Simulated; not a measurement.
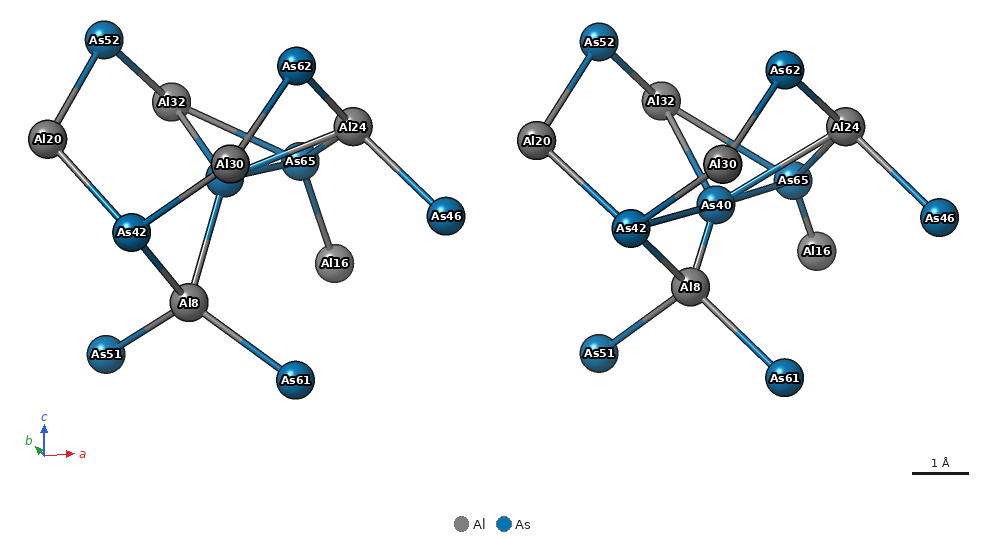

Two geometries of a defect cell of composition Al₃₂As₃₃ (cell charge −3), drawn at one scale. One is the start of a relaxation, the other its converged end. Style: ball-and-stick. Shown: the atoms within 4.2 Å of the atom that moves most (axes of the cell of the calculation (origin shifted)), slightly off an axis.

Theory: DFT, PBEsol, PAW, plane waves. Set-up: plane-wave cutoff 420 eV; k-point mesh 1 × 1 × 1; mesh shifted by (0.25, 0.25, 0.25); no spin polarisation; atoms relaxed in a fixed cell; force threshold 0.03 eV/Å; at most 80 steps.

### Which one is relaxed?

The left one is the relaxed one. The largest move is that of As40, 0.48 Å roughly along [0 1 3]. Largest moves by element: As 0.48 Å, Al 0.45 Å. The lattice vectors keep their values. Among the contacts that change: Al8–As40 1.571 → 2.385 Å, Al16–As65 1.594 → 2.351 Å, As40–As42 2.690 → 3.055 Å, Al32–As40 2.832 → 2.502 Å. Among the angles between lasting bonds that change: Al24–As40–Al32 91.6° → 103.2°, As40–Al8–As51 123.3° → 112.1°, Al8–As40–Al24 135.2° → 124.9°. Over 7 geometry steps the energy falls by 18.691 eV per cell of the calculation. Largest force component: 34 eV/Å at the start, 0.0068 eV/Å at the end.

Limits of the set-up: the cell is charged, on a uniform background, and energies carry no finite-size correction.

Cost: the PBEsol relaxation behind this (65 atoms in its input) took 7.1 s (wall time) on one NVIDIA GB200 GPU, with 8 threads of Arm Neoverse V2. Command: `dft run in.yaml --threads 8 --pin off --max-ram 118750MiB --runs-dir r --events-out ev --progress --plain --backend cuda --devices 0, --max-vram 170GiB`. The host was shared, and the program was a development build.
